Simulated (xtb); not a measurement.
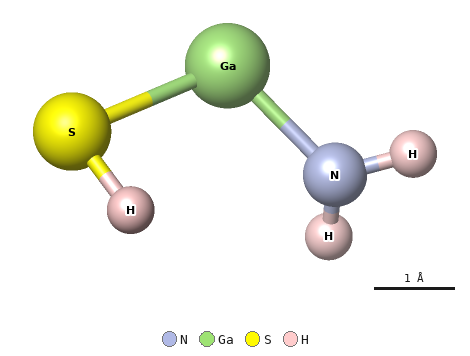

Figure 1. The starting structure (ball-and-stick view, seen at a tilt). Sticks mark near contacts. Bond lengths as drawn: Ga–N 1.93 Å, Ga–S 2.36 Å, H–N 1.02 Å and H–S 1.33 Å.

**GaNH3S: geometry relaxation (part 1 of 4)**

System: GaNH3S, multiplicity 2, SMILES [NH2][Ga][SH].
Method: GFN2-xTB (xtb 6.7.1).

The geometry comes from this level: GFN2-xTB.

## Input file (start.xyz)
```
6

N     -1.03835000    -0.07081000    -0.35163000
Ga     0.05972000    -0.64785000     1.12406000
S      2.22228000     0.23337000     0.81550000
H     -0.91149000    -0.55230000    -1.24023000
H     -2.04356000     0.01621000    -0.22683000
H      1.71141000     1.02138000    -0.12088000
```

Hardware: 1 thread of Arm Neoverse V1, 24 GiB of memory available, shared host.

Run as:
```bash
xtb start.xyz --uhf 1 --ohess vtight --gfn 2 > run.log 2> xtb.err
```

## What the program printed
```
* xtb version 6.7.1
   ID    Z sym.   atoms
    1    7 N      1
    2   31 Ga     2
    3   16 S      3
    4    1 H      4-6

           -------------------------------------------------
          |                Calculation Setup                |
           -------------------------------------------------

          program call               : xtb start.xyz --uhf 1 --ohess vtight --gfn 2
          coordinate file            : start.xyz
          omp threads                :                     1

           -------------------------------------------------
          |                 G F N 2 - x T B                 |
           -------------------------------------------------

      * Hamiltonian:
        H0-scaling (s, p, d)           1.850000    2.230000    2.230000
        zeta-weighting                 0.500000
      * Dispersion:
        s8                             2.700000
        a1                             0.520000
        a2                             5.000000
        s9                             5.000000
      * Repulsion:
        kExp                           1.500000    1.000000
        rExp                           1.000000
      * Coulomb:
        alpha                          2.000000
        third order                    shell-resolved
        anisotropic                    true
        a3                             3.000000
        a5                             4.000000
        cn-shift                       1.200000
        cn-exp                         4.000000
        max-rad                        5.000000

          ...................................................
          :                      SETUP                      :
          :.................................................:
          :  # basis functions                  27          :
          :  # atomic orbitals                  25          :
          :  # shells                           11          :
          :  # electrons                        17          :
          :  max. iterations                   250          :
          :  Hamiltonian                  GFN2-xTB          :
          :  restarted?                      false          :
          :  GBSA solvation                  false          :
          :  PC potential                    false          :
          :  electronic temp.          300.0000000     K    :
          :  accuracy                    1.0000000          :
          :  -> integral cutoff          0.2500000E+02      :
          :  -> integral neglect         0.1000000E-07      :
          :  -> SCF convergence          0.1000000E-05 Eh   :
          :  -> wf. convergence          0.1000000E-03 e    :
          :  Broyden damping             0.4000000          :
          :  net charge                          0          :
          :  unpaired electrons                  1          :
          ...................................................

 iter      E             dE          RMSdq      gap      omega  full diag
   1     -8.8424034 -0.884240E+01  0.103E+01    4.18       0.0  T
   2     -8.9089027 -0.664993E-01  0.593E+00    4.70       1.0  T
   3     -8.9480783 -0.391756E-01  0.402E+00    4.80       1.0  T
   4     -8.9281838  0.198945E-01  0.276E+00    4.53       1.0  T
   5     -8.9481308 -0.199470E-01  0.736E-01    4.73       1.0  T
   6     -8.9488376 -0.706791E-03  0.249E-01    4.73       1.0  T
   7     -8.9488382 -0.656527E-06  0.120E-01    4.74       1.0  T
   8     -8.9488751 -0.368816E-04  0.453E-02    4.73       1.0  T
   9     -8.9488764 -0.127255E-05  0.233E-02    4.73       1.8  T
  10     -8.9488777 -0.131857E-05  0.563E-03    4.73       7.3  T
  11     -8.9488777 -0.123333E-07  0.102E-03    4.73      40.2  T
  12     -8.9488777 -0.708438E-09  0.450E-04    4.73      90.7  T
  13     -8.9488777 -0.485615E-09  0.201E-04    4.73     202.7  T

   *** convergence criteria satisfied after 13 iterations ***

         #    Occupation            Energy/Eh            Energy/eV
      -------------------------------------------------------------
         1        2.0000           -0.7006093             -19.0645
       ...           ...                  ...                  ...
         3        2.0000           -0.5229421             -14.2300
         4        2.0000           -0.5094465             -13.8627
         5        2.0000           -0.4839079             -13.1678
         6        2.0000           -0.4268810             -11.6160
         7        2.0000           -0.4007372             -10.9046
         8        2.0000           -0.3812703             -10.3749
         9        1.0000           -0.3470217              -9.4429 (HOMO)
        10                         -0.1731916              -4.7128 (LUMO)
        11                         -0.1561100              -4.2480
        12                         -0.0947310              -2.5778
        13                         -0.0834372              -2.2704
        14                         -0.0133272              -0.3627
       ...                                ...                  ...
        25                          1.0244426              27.8765
      -------------------------------------------------------------
                  HL-Gap            0.1738301 Eh            4.7302 eV
             Fermi-level           -0.3121263 Eh           -8.4934 eV

 SCC (total)                   0 d,  0 h,  0 min,  0.004 sec
 SCC setup                      ...        0 min,  0.000 sec (  1.805%)
 Dispersion                     ...        0 min,  0.000 sec (  0.731%)
 classical contributions        ...        0 min,  0.000 sec (  0.168%)
 integral evaluation            ...        0 min,  0.001 sec ( 14.143%)
 iterations                     ...        0 min,  0.002 sec ( 60.598%)
 molecular gradient             ...        0 min,  0.001 sec ( 20.405%)
 printout                       ...        0 min,  0.000 sec (  1.794%)

         :::::::::::::::::::::::::::::::::::::::::::::::::::::
         ::                     SUMMARY                     ::
         :::::::::::::::::::::::::::::::::::::::::::::::::::::
         :: total energy              -8.898496118052 Eh    ::
         :: gradient norm              0.000635949791 Eh/a0 ::
         :: HOMO-LUMO gap              4.730157591350 eV    ::
         ::.................................................::
         :: SCC energy                -8.948877474938 Eh    ::
         :: -> isotropic ES            0.024697325514 Eh    ::
         :: -> anisotropic ES          0.000518469108 Eh    ::
         :: -> anisotropic XC          0.003944901540 Eh    ::
         :: -> dispersion             -0.002786569018 Eh    ::
         :: repulsion energy           0.050381356886 Eh    ::
         :: add. restraining           0.000000000000 Eh    ::
         :: total charge              -0.000000000000 e     ::
         :::::::::::::::::::::::::::::::::::::::::::::::::::::

      -----------------------------------------------------------
     |                   =====================                   |
     |                        A N C O P T                        |
     |                   =====================                   |
     |               Approximate Normal Coordinate               |
     |                Rational Function Optimizer                |
      -----------------------------------------------------------

          ...................................................
          :                      SETUP                      :
          :.................................................:
          :   optimization level         verytight          :
          :   max. optcycles                   200          :
          :   ANC micro-cycles                  20          :
          :   degrees of freedom                12          :
          :.................................................:
          :   RF solver                   davidson          :
          :   write xtbopt.log                true          :
          :   linear?                        false          :
          :   energy convergence         0.1000000E-06 Eh   :
          :   grad. convergence          0.2000000E-03 Eh/α :
          :   maximum RF displ.          1.0000000          :
          :   Hlow (freq-cutoff)         0.1000000E-01      :
          :   Hmax (freq-cutoff)         5.0000000          :
          :   S6 in model hess.         20.0000000          :
          ...................................................

generating ANC from exact Hessian ...
Using Lindh-Hessian (1995)
 Shifting diagonal of input Hessian by    9.7119817848533296E-003
 Lowest  eigenvalues of input Hessian
    0.000000    0.000000    0.000000    0.000000    0.000000    0.000000
    0.010000    0.010482    0.010643    0.011662    0.049892    0.062478
    0.098227    0.196213    0.414013    0.849107    1.151887    1.241049
 Highest eigenvalues
    0.098227    0.196213    0.414013    0.849107    1.151887    1.241049

........................................................................
.............................. CYCLE    1 ..............................
........................................................................

 iter      E             dE          RMSdq      gap      omega  full diag
   1     -8.9488777 -0.894888E+01  0.308E-05    4.73       0.0  T
   2     -8.9488777 -0.166978E-12  0.291E-05    4.73    1400.9  T
   3     -8.9488777 -0.326850E-12  0.161E-05    4.73    2530.5  T
     SCC iter.                  ...        0 min,  0.001 sec
     gradient                   ...        0 min,  0.001 sec
 * total energy  :    -8.8984961 Eh     change       -0.1097771E-09 Eh
   gradient norm :     0.0006353 Eh/α   predicted     0.0000000E+00 (-100.00%)
   displ. norm   :     0.0187796 α      lambda       -0.2533070E-05
   maximum displ.:     0.0155002 α      in ANC's #2, #4, #5, ...

........................................................................
.............................. CYCLE    2 ..............................
........................................................................

 iter      E             dE          RMSdq      gap      omega  full diag
   1     -8.9490687 -0.894907E+01  0.597E-02    4.73       0.0  T
   2     -8.9490688 -0.100886E-06  0.336E-02    4.73       1.2  T
   3     -8.9490686  0.271202E-06  0.151E-02    4.73       2.7  T
   4     -8.9490689 -0.332646E-06  0.364E-03    4.73      11.2  T
   5     -8.9490689 -0.272011E-08  0.776E-04    4.73      52.6  T
   6     -8.9490689 -0.531417E-09  0.235E-04    4.73     173.4  T
     SCC iter.                  ...        0 min,  0.001 sec
     gradient                   ...        0 min,  0.001 sec
 * total energy  :    -8.8984979 Eh     change       -0.1802241E-05 Eh
   gradient norm :     0.0002880 Eh/α   predicted    -0.1268169E-05 ( -29.63%)
   displ. norm   :     0.0158150 α      lambda       -0.1500345E-05
   maximum displ.:     0.0144027 α      in ANC's #2, #4, #5, ...

........................................................................
.............................. CYCLE    3 ..............................
........................................................................

 iter      E             dE          RMSdq      gap      omega  full diag
   1     -8.9491149 -0.894911E+01  0.620E-02    4.73       0.0  T
   2     -8.9491150 -0.849554E-07  0.397E-02    4.73       1.0  T
   3     -8.9491144  0.589677E-06  0.168E-02    4.73       2.4  T
   4     -8.9491150 -0.667025E-06  0.349E-03    4.73      11.7  T
   5     -8.9491150 -0.575256E-08  0.844E-04    4.73      48.4  T
   6     -8.9491150 -0.411852E-09  0.317E-04    4.73     128.7  T
     SCC iter.                  ...        0 min,  0.001 sec
     gradient                   ...        0 min,  0.001 sec
 * total energy  :    -8.8984995 Eh     change       -0.1573009E-05 Eh
   gradient norm :     0.0003721 Eh/α   predicted    -0.7506485E-06 ( -52.28%)
   displ. norm   :     0.0138410 α      lambda       -0.1041550E-05
   maximum displ.:     0.0135472 α      in ANC's #2, #1, #5, ...

........................................................................
.............................. CYCLE    4 ..............................
........................................................................

 iter      E             dE          RMSdq      gap      omega  full diag
   1     -8.9490211 -0.894902E+01  0.271E-02    4.73       0.0  T
   2     -8.9490212 -0.410352E-07  0.156E-02    4.73       2.6  T
   3     -8.9490212  0.184081E-07  0.511E-03    4.73       8.0  T
   4     -8.9490212 -0.182129E-07  0.269E-03    4.73      15.2  T
   5     -8.9490212 -0.984313E-08  0.380E-04    4.73     107.3  T
   6     -8.9490212 -0.412772E-10  0.192E-04    4.73     212.9  T
     SCC iter.                  ...        0 min,  0.001 sec
     gradient                   ...        0 min,  0.001 sec
 * total energy  :    -8.8985007 Eh     change       -0.1246980E-05 Eh
   gradient norm :     0.0001356 Eh/α   predicted    -0.5206000E-06 ( -58.25%)
   displ. norm   :     0.0126010 α      lambda       -0.6799970E-06
   maximum displ.:     0.0120791 α      in ANC's #2, #1, #3, ...

........................................................................
.............................. CYCLE    5 ..............................
........................................................................

 iter      E             dE          RMSdq      gap      omega  full diag
   1     -8.9489688 -0.894897E+01  0.205E-02    4.73       0.0  T
   2     -8.9489688 -0.214740E-07  0.118E-02    4.73       3.5  T
   3     -8.9489688  0.100705E-07  0.411E-03    4.73       9.9  T
   4     -8.9489688 -0.107207E-07  0.204E-03    4.73      20.0  T
   5     -8.9489688 -0.453465E-08  0.411E-04    4.73      99.4  T
   6     -8.9489688 -0.224301E-09  0.159E-04    4.73     257.1  T
     SCC iter.                  ...        0 min,  0.001 sec
     gradient                   ...        0 min,  0.001 sec
 * total energy  :    -8.8985016 Eh     change       -0.8654920E-06 Eh
   gradient norm :     0.0002039 Eh/α   predicted    -0.3417628E-06 ( -60.51%)
   displ. norm   :     0.0117489 α      lambda       -0.5530604E-06
   maximum displ.:     0.0108530 α      in ANC's #2, #1, #4, ...

........................................................................
.............................. CYCLE    6 ..............................
........................................................................

 iter      E             dE          RMSdq      gap      omega  full diag
   1     -8.9489640 -0.894896E+01  0.193E-02    4.73       0.0  T
   2     -8.9489640 -0.162498E-07  0.105E-02    4.73       3.9  T
   3     -8.9489640  0.346815E-08  0.296E-03    4.72      13.8  T
   4     -8.9489640 -0.193777E-08  0.171E-03    4.73      23.8  T
   5     -8.9489641 -0.479693E-08  0.256E-04    4.73     159.5  T
   6     -8.9489641 -0.168754E-11  0.145E-04    4.73     280.7  T
     SCC iter.                  ...        0 min,  0.001 sec
     gradient                   ...        0 min,  0.001 sec
 * total energy  :    -8.8985023 Eh     change       -0.7408814E-06 Eh
   gradient norm :     0.0001905 Eh/α   predicted    -0.2758529E-06 ( -62.77%)
   displ. norm   :     0.0119765 α      lambda       -0.4970482E-06
   maximum displ.:     0.0111084 α      in ANC's #2, #1, #3, ...
```

Run time: the xtb run behind this (6 atoms in its input) took 0.14 s of wall time on one thread of Arm Neoverse V1. The machine was shared, so the time is rough.
